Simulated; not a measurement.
**H₄O₂Si···HBr: density, localisation and related maps**

```yaml
atoms:
  - { symbol: Si, position_ang: [-0.6510, 0.2479, 0.7478] }
  - { symbol: Br, position_ang: [1.0360, -1.3332, -2.3291] }
  - { symbol: H, position_ang: [-1.4634, -0.9864, 0.6957] }
  - { symbol: H, position_ang: [-0.9232, 1.0838, 1.9368] }
  - { symbol: O, position_ang: [-0.9099, 1.2234, -0.5366] }
  - { symbol: H, position_ang: [1.1998, -1.0538, -0.9207] }
  - { symbol: O, position_ang: [0.9095, -0.3254, 0.7973] }
  - { symbol: H, position_ang: [-0.7961, 0.8382, -1.4102] }
  - { symbol: H, position_ang: [1.5982, 0.3056, 1.0189] }
```

The product side of a reaction path; geometry: PBE0-D4/def2-TZVP.

These are results of an electronic-structure code, RKS PBE0-D4/def2-TZVPP, not measurements.

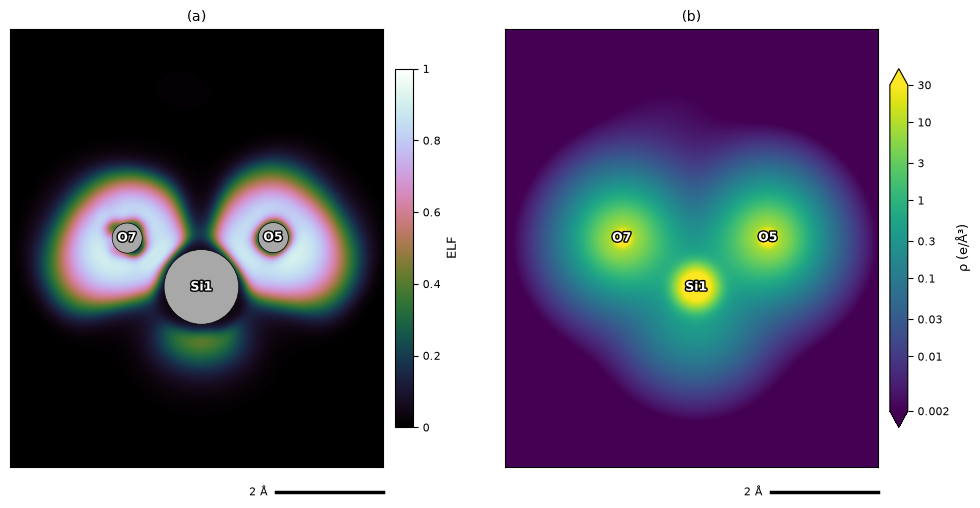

Figure 1. (a) electron localisation function; (b) electron density on the plane of atoms O5, Si1 and O7. Grey discs cover the atomic cores in the ELF map.

Question: Describe what can be read from this map.

Answer:
- Atoms in the plane: Si and O.
- Si–O (1.63 Å): ρ is about 1.2 e/Å³ halfway; the ELF peaks at about 0.90 between the atoms (a shared but strongly polarised pair).
- The ELF also peaks beside O7 and O5, away from the bonds: lone-pair regions.

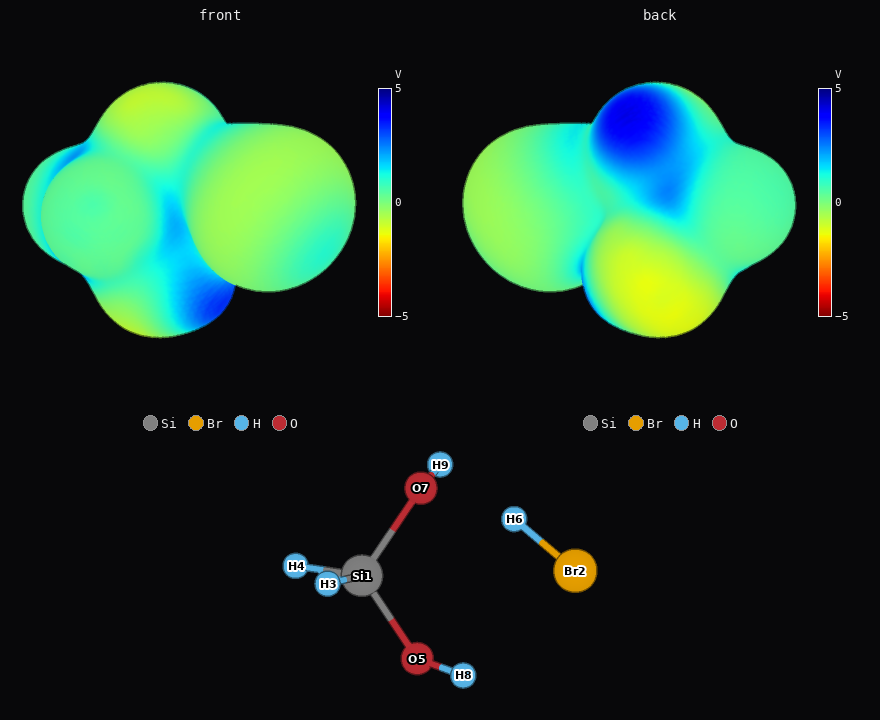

Figure 2. The molecular electrostatic potential painted on the density surface at 0.004 e/bohr³, seen from the front and from behind; the colour scale runs from red (negative) to blue (positive). The bare structure is drawn below in the same view.

Question: Describe the electrostatic potential map.

Answer: The most negative region (about −1.3 V) lies over O5, the most positive (about +4.0 V) over H9. Br2 shows a σ-hole: about +1.0 V at the tip opposite its bond, against about −0.3 V on its flanks. O5 is a likely acceptor of a hydrogen bond.

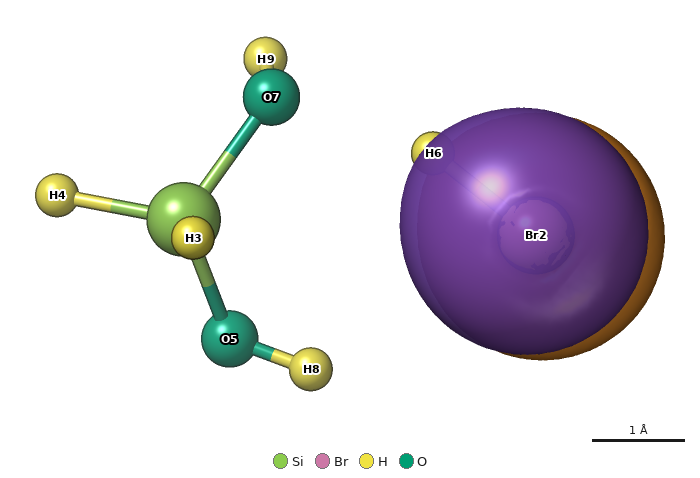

Figure 3. The HOMO at ±0.1 Å⁻³ᐟ² (orange and purple are the two phases), seen at a tilt.

Question: Describe this orbital and give its energy.

Answer: By Hirshfeld shares it lies mainly on Br2 (about 95 %); largely a lone pair of Br2. Its energy is −8.55 eV.

Cost: a run of the PBE0-D4/def2-TZVPP calculation behind this (9 atoms in its input) took 2.5 s on 4 threads of Arm Neoverse V2. Command: `dft run in.yaml --threads 4 --pin off --events-out ev --progress --plain --max-ram 9574MiB`. The host was shared with other jobs. The program was a development build.
